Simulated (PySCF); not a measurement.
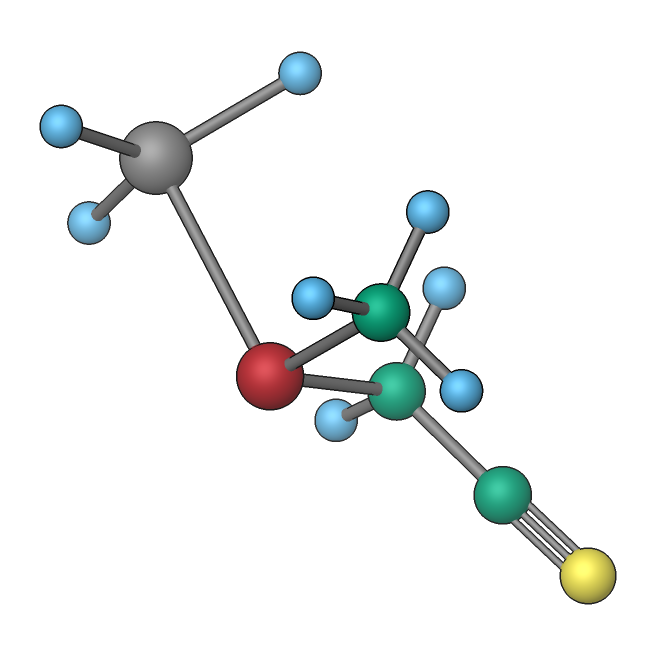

Simulated data, not a measurement (program: PySCF).

Rendered structure (ball-and-stick style). Double and triple bonds are drawn as two and three sticks. Colours: carbon teal, sulfur red, aluminium grey, nitrogen yellow, hydrogen blue.

### What is the molecular formula?

C₃H₈AlNS, 14 atoms: 3 carbon, 8 hydrogen, 1 aluminium, 1 nitrogen and 1 sulfur.

### Name functional groups in it.

Among them: nitrile.

### How many bonds of each kind are drawn?

5 C–H, 3 Al–H, 2 C–S, 1 Al–S, 1 C–C, 1 C–N.

### What is its SMILES?

C[S@@+]([AlH3-])CC#N

### Give the symmetry (Schoenflies symbol).

C1.

Run time: the PBE0-D3(BJ)/def2-SVP geometry optimisation behind this (14 atoms in its input) needed 65 s of wall time on one thread (processor not recorded).
